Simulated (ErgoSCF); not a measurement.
# CH4Si (SMILES C=[SiH2]): a first try and a second

Wanted: a single-point energy of CH4Si, UKT2/pcseg-0.

The results are computed with ErgoSCF 3.8.

4 further runs of the same task are left out: 1 that didn't finish, 3 set aside as unsound or not needed.

**1. The system as given**

CH4Si has 6 atoms, charge 0, and is taken as a singlet. SMILES: `C=[SiH2]`. Geometry: relaxed at GFN2-xTB.

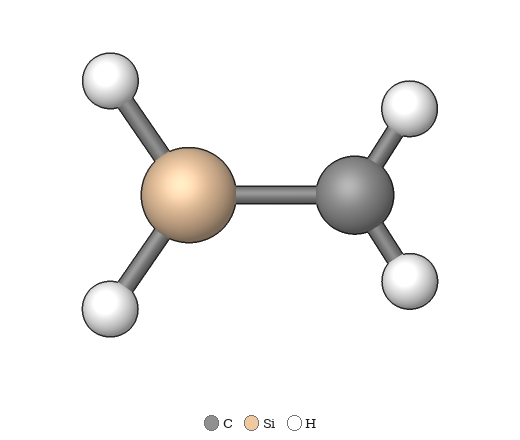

Viewed from a chosen angle; carbon grey, silicon light orange, hydrogen white.

**2. Try one**

The input, molecule.xyz:

```xyz
6
CH4Si
C     -0.738690    -0.547160    -0.265100
Si     0.611270     0.451760     0.218260
H     -1.408510    -0.996610     0.448130
H     -0.962920    -0.758160    -1.296740
H      0.952980     0.765970     1.600750
H      1.545870     1.084200    -0.705300
```

The basis set pcseg-0 is read from a file made from the Basis Set Exchange's data (not shown).

Launch:

```sh
$ ergo -m molecule.xyz -e 'set_nthreads(1)' -e 'scf.starting_guess_disturbance = 0.05' -e 'scf.max_number_of_iterations = 2' -e 'scf.force_unrestricted = 1' -e 'basis = "pcseg-0"' -e 'scf.output_mulliken_pop = 1' -e 'tmpdir = "."' -e 'scf.convergence_threshold = 1e-06' -e 'run "KT2"'
```

The log of the run:

```text
INMA ERGO version 3.8
INMA  starting_guess_disturbance := 0.05
INMA  max_number_of_iterations := 2
INMA  force_unrestricted := 1
INMA  basis := pcseg-0
INMA Basis really set to pcseg-0
INMA  output_mulliken_pop := 1
INMA  convergence_threshold := 1e-06
INMA running KT2
INDF      This is a DFT calculation of type: KT2
INDF Weighted mixed functional:
INDF                       VWN:    0.57673
INDF                        KT:   -0.00600
INDF                    Slater:    1.07173
INMA Running KT2
INSC SCF_general constructor, number of basis functions: 30
INSC Min internuclear distance:      2.03449 a.u.  =      1.07661 Angstrom
INSC Max internuclear distance:      7.16829 a.u.  =      3.79330 Angstrom
INSC Euclidean norm of overlap matrix =          4.19575702279  (acc 1.49e-08)
INSC Euclidean norm of invCholFactor after truncation =          6.74520148104
INSC Beginning of SCF cycle 1
INDF Grid for charge 6: 34 radial points, 6428 total, r=18.121271
INDF Grid for charge 14: 39 radial points, 9630 total, r=20.489939
INDF Grid for charge 1: 29 radial points, 2902 total, r=12.621360
INDF Generating Turbo grid Radint = 5e-09 AngInt: [ 6 29 ]
INDF Grid pruned from 27666 to 26694 grid points.
INDF Electrons:  24.1304277   0.005:  U-xc energy -16.705271 (serial)
INSC nuclearEnergy, energy_2el, energy = 50.789467, 101.765132, -208.345684
INSC Energy   1 =       -208.34568436813
INSC maxabs FDS-SDF (alpha) is     9.03
INSC maxabs FDS-SDF (beta ) is     8.74
INDE PURIFICATION CONVERGED after 44 iterations
INDE E(LUMO) - E(HOMO) >=          0.01189416844 =          0.32365681304 eV
INDE E(LUMO) - E(HOMO) <=          0.01365148239 =          0.37147576198 eV
INDE PURIFICATION CONVERGED after 44 iterations
INDE E(LUMO) - E(HOMO) >=          0.01282649040 =          0.34902658601 eV
INDE E(LUMO) - E(HOMO) <=          0.01396200246 =          0.37992544342 eV
INSC <S2>_exact =   0.000, <S2> =          0.00064950598
INSC Beginning of SCF cycle 2
INDF Electrons:  23.9999930  -3e-07:  U-xc energy -33.295774 (serial)
INSC nuclearEnergy, energy_2el, energy = 50.789467, 206.049121, -321.894387
INSC Energy   2 =       -321.89438711446
INSC maxabs FDS-SDF (alpha) is    0.363
INSC maxabs FDS-SDF (beta ) is    0.363
TISC Main SCF loop took      0.23 usr cpu s       0.02 sys cpu s       0.25 wall s
INSC SCF: dipole_moment_x [atomic units] =     -12.98613381
INSC SCF: dipole_moment_y [atomic units] =      -9.53747065
INSC SCF: dipole_moment_z [atomic units] =      -3.23109338
INSC Sum of Mulliken charges (electrons):      24.0000000
INSC Mulliken charge of atom 0 =       1.9264921
INSC Mulliken charge of atom 1 =      -3.7007585
INSC Mulliken charge of atom 2 =       0.9337804
INSC Mulliken charge of atom 3 =       0.9357654
INSC Mulliken charge of atom 4 =       0.2150554
INSC Mulliken charge of atom 5 =      -0.3103347
INSC Sum of Mulliken atomic charges:       0.0000000
INSC Mulliken spin density of atom 0 =       0.0013036
INSC Mulliken spin density of atom 1 =      -0.0004623
INSC Mulliken spin density of atom 2 =      -0.0001997
INSC Mulliken spin density of atom 3 =      -0.0004469
INSC Mulliken spin density of atom 4 =      -0.0193001
INSC Mulliken spin density of atom 5 =       0.0191054
INSC Sum of Mulliken atomic spin densities:      -0.0000000
```

It took 0.6 s on 1 thread of Arm Neoverse V2, shared host.

**3. What went wrong**

No converged result was reached.

What is wrong: the iteration cap is too low for convergence. To mend it: raise the iteration cap from 2.

**4. Second attempt**

Changes to molecule.xyz since step 2:

```diff
@@ -1,3 +1,3 @@
 6
-CH4Si
+
 C     -0.738690    -0.547160    -0.265100
```

The basis set pcseg-0 is read from a file made from the Basis Set Exchange's data (not shown).

Launch:

```sh
$ ergo -m molecule.xyz -e 'set_nthreads(1)' -e 'scf.force_unrestricted = 1' -e 'spin_polarization = 0' -e 'scf.starting_guess_disturbance = 0.05' -e 'scf.output_mulliken_pop = 1' -e 'scf.convergence_threshold = 1e-06' -e 'basis = "pcseg-0"' -e 'charge = 0' -e 'tmpdir = "."' -e 'scf.max_number_of_iterations = 150' -e 'run "KT2"'
```

The log of the run:

```text
[...]
INDF Weighted mixed functional:
[...]
INSC Energy   1 =       -208.34568436813
[...]
INDE PURIFICATION CONVERGED after 44 iterations
[...]
INDE PURIFICATION CONVERGED after 44 iterations
[...]
INDE PURIFICATION CONVERGED after 31 iterations
[...]
INDE E(LUMO) - E(HOMO) <=          0.16490619909 =          4.48732629920 eV
[...]
INSC Energy  27 =       -332.70222555840  ( diff     -0.000000004474543 )
[...]
RESC CONVERGED after  27 iterations.
RESC FINAL ENERGY:       -332.70222555840
RESC FINAL <S2> =          0.00000000011
[...]
INSC SCF: dipole_moment_x [atomic units] =       0.09111674
INSC SCF: dipole_moment_y [atomic units] =       0.06772064
INSC SCF: dipole_moment_z [atomic units] =       0.03246534
[...]
```

Wall time 3.9 s (1 thread of Arm Neoverse V2, shared host).

**5. Results**

Level: UKT2/pcseg-0.

| quantity | value |
| --- | --- |
| total energy | -332.70223 Eh |
| dipole moment | 0.30 D |
